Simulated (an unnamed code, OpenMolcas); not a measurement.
**C5H9NO (N-methylpyrrolidone (NMP)): methods side by side**

C5H9NO: 16 atoms, total charge 0, spin state singlet. SMILES: `CN1CCCC1=O`. The coordinates come from a PBE0-D4/def2-TZVP relaxation. This is one conformer, not always the lowest.

Each level gives the vertical energy of the triplet above the singlet (eV). The values are calculated.

```tsv
level	kind	program	value (eV)	less CCSD(T)/6-31G*
HF/6-31G* (spherical functions)	Hartree–Fock	unnamed code	4.67	-1.09
BLYP/6-31G* (spherical functions)	GGA	unnamed code	5.13	-0.63
TPSS/6-31G* (spherical functions)	meta-GGA	OpenMolcas	5.12	-0.64
PBE0/6-31G* (spherical functions)	global hybrid	unnamed code	5.25	-0.51
wB97M-V/6-31G* (spherical functions)	range-separated hybrid	unnamed code	5.55	-0.21
wB97X/6-31G* (spherical functions)	range-separated hybrid	unnamed code	5.48	-0.28
CCSD(T)/6-31G* (spherical functions)	coupled cluster or CI	unnamed code	5.76	0.00
CCSD/6-31G* (spherical functions)	coupled cluster or CI	unnamed code	5.67	-0.09
```

CCSD(T)/6-31G* (spherical functions) is the highest level here, not the true value. The values span 4.67 to 5.76 eV.

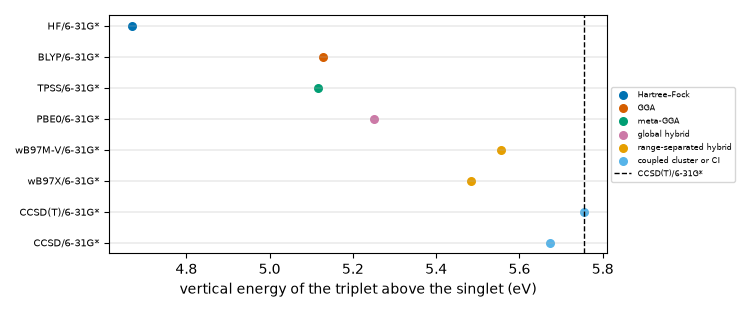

The values of the table, level by level.

Wall times with 16 atoms in the input: unnamed code (14 runs), 8.7 s to 17 min each. They ran on one thread of various Arm Neoverse and Intel Xeon processors. The times give a sense of scale. The hosts were shared, so the times are rough. The unnamed code was a development build.
